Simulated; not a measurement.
# Structure of ScBr₃

ScBr₃ (space group Pm3̄m, No. 221), with a = 5.304 Å. This is the relaxed structure, by PBE.

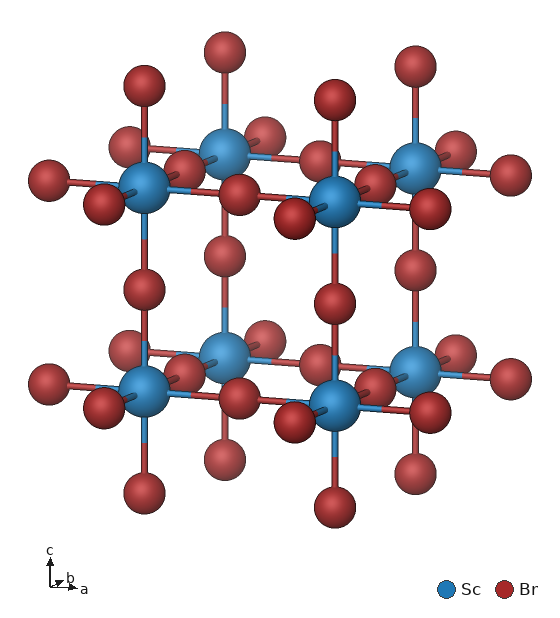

Atoms beyond the cell are drawn where they complete the neighbours of those inside.

## Exercises

1. How many Br atoms surround each Sc, and how are they arranged?
2. And seen from Br: to which atoms is it bound?
3. Which formula do these two numbers give?

## Answers

1. Six Br, at the corners of a regular octahedron, 2.65 Å away.
2. To two Sc.
3. Each Sc has 6 bonds to Br and each Br has 2 to Sc, so there are 6/2 = 3 Br for each Sc: ScBr₃.

This arrangement was built for the calculation; it isn't taken from a measured crystal.

Measured cost: 3.8 s on 4 threads of Arm Neoverse V2, shared host (cell relaxation, PBE, ScBr3, 4 atoms, k-mesh 6×6×6, cutoff 420 eV).
